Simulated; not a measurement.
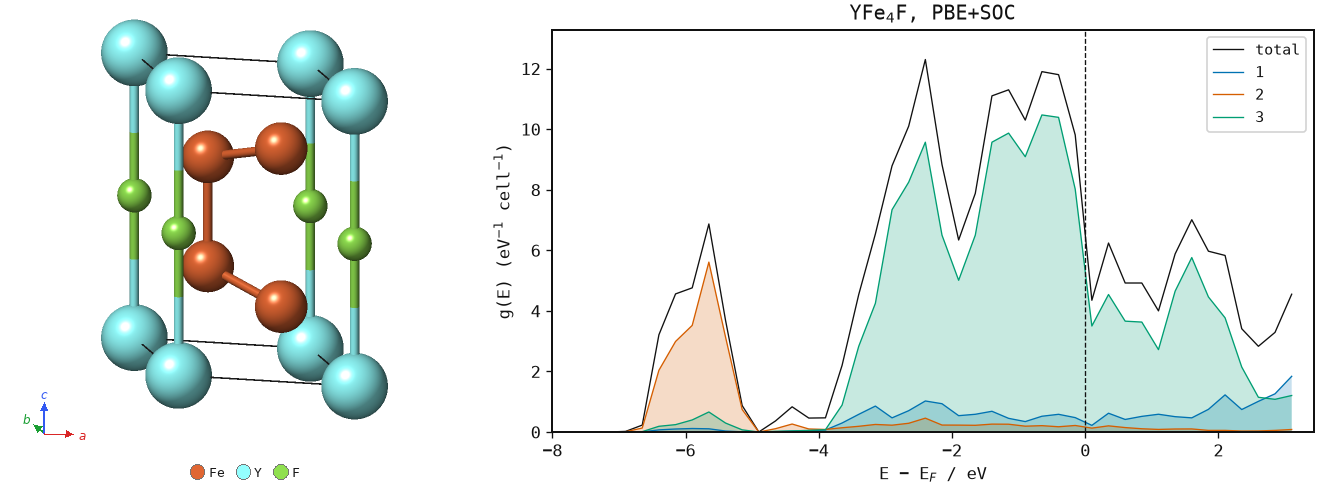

Density of states, beside the structure. Energies are counted from the Fermi level. The partial curves are projected on Löwdin-orthogonalised atomic shells.

Structure: YFe₄F, space group P-6m2, 6 atoms in the cell.

Method: DFT with PBE, PAW plane waves, spin-orbit coupling, 5×5×3 k mesh, 420 eV cutoff.

The numbered curves are projections. Which is which? The candidates: F 2p, Fe 3d, Y 4d.

1 is Y 4d; 2 is F 2p; 3 is Fe 3d.

What is the density of states at the Fermi level?

It is a metal. The density of states at the Fermi level isn't well fixed here: it changes fast, and within 0.3 eV it runs from 4.3 to 11 per eV and cell.

The run is magnetic, with a net spin moment of 8.2 μB a cell, so time reversal doesn't pair the spinor levels. The structure was built from a prototype or by substitution, so it need not be a known phase. The atoms aren't at rest in this cell (largest force 0.7 eV/Å), so the relaxed material can differ. The cell is at 10 GPa in this functional.

The run behind this (6 atoms in its input) took 49 s of wall time on 2 threads (processor not recorded). The program was a development build.
